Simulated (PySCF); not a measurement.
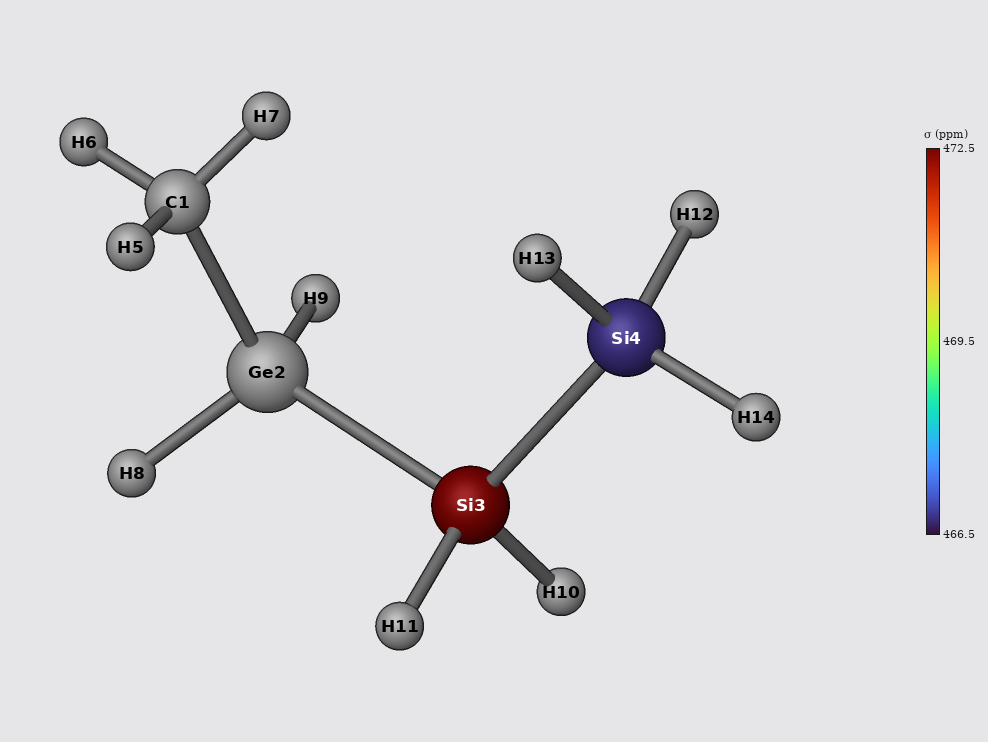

Atoms are coloured by their isotropic NMR shieldings (Si only, the others grey). Computed geometry: GFN2-xTB optimisation. No frequency run is at hand to confirm it as a minimum. Method: GIAO PBE0/pcSseg-1 NMR shielding, non-relativistic, gas phase (PySCF 2.14.0).

Give the isotropic NMR shieldings of the Si atoms atom by atom.

| atom | σ (ppm) |
| --- | --- |
| Si3 | 472.5 |
| Si4 | 466.8 |

The geometry is semi-empirical. Around Ge, Si such bond lengths and angles can be off by a tenth of an ångström or more and by several degrees, and values that hang on the shape move with them.

Run time: the PBE0/pcSseg-1 NMR shielding run behind this (14 atoms in its input) took 17 s of wall time on one thread of Arm Neoverse V1, with a peak memory of 0.77 GiB. The host was shared, so the time is rough.
